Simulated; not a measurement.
**SnPbSe₂: single-point calculation**

System: SnPbSe₂ (4 atoms in the cell).
Method: DFT, PBEsol, plane waves, PAW.

The structure was built on a prototype by a generator; it need not be a known phase. The geometry comes from this level: r2SCAN.

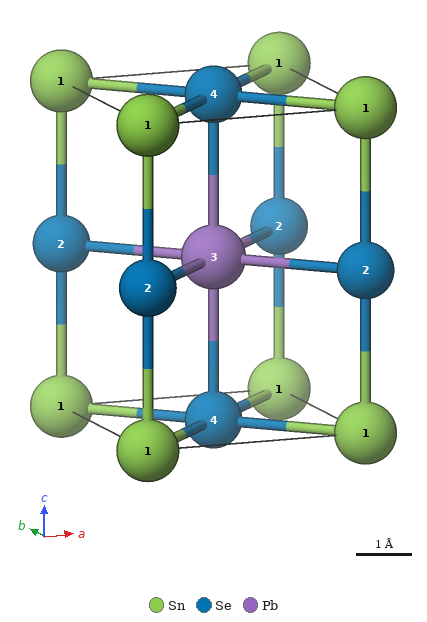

Fig. 1: The structure as given in the input (ball-and-stick view of the cell of the calculation, seen slightly off an axis; atoms are numbered from 1 in the order of the input). Near neighbours in the crystal (not all of them lie inside the picture): Sn has 6 Se at 3.05 to 3.06 Å; Se has 4 Pb at 3.05 Å and 2 Sn at 3.06 Å; Pb has 6 Se at 3.05 to 3.06 Å; Se has 2 Pb at 3.06 Å and 4 Sn at 3.05 Å.

**What the run reported**

| quantity | value |
| --- | --- |
| outcome | refused by the program |
| space group (tolerance 0.01 Å) | P4/mmm (123) |
| hardware | 4 threads of Arm Neoverse N1, 98 GiB of memory available, shared host |

**What went wrong**

Some settings of this run were drawn to be unusual or wrong. The program refused the input: “invalid value for `output.optics.e_range`: [12, 0] eV must be finite with min < max”

**Input**
```yaml
crystal:
  lattice:
    - [4.3083058983, 0.0, 0.0]
    - [0.0, 4.3083058983, 0.0]
    - [0.0, 0.0, 6.1147028166]
  atoms:
    - { symbol: Sn, position: [0.0, 0.0, 0.0] }
    - { symbol: Se, position: [0.0, 0.0, 0.5] }
    - { symbol: Pb, position: [0.5, 0.5, 0.5] }
    - { symbol: Se, position: [0.5, 0.5, 0.0] }
kpoints:
  mp_grid: { grid: [4, 4, 2] }
hamiltonian:
  xc: pbesol
scf:
  occupations: { method: fermi_dirac, width: 0.02 }
output:
  optics:
    e_range: [12, 0]
    de: 0.1
    sigma: 0.03
    scissors: 0
    scheme: fermi_dirac
    drude_damping: 0.1
    bands: { spectra_wanted_up_to: 10 }
```

Command:
```bash
dft run input.yaml --threads 4 --pin off --max-ram 3686MiB --backend cpu --events-out ev --progress --plain --runs-dir out
```

**Log**
```
Error: invalid value for `output.optics.e_range`: [12, 0] eV must be finite with min < max
```

The run behind this (4 atoms in its input) lasted 0.19 s of wall time on 4 threads of Arm Neoverse N1. The machine was shared, and the program was a development build.
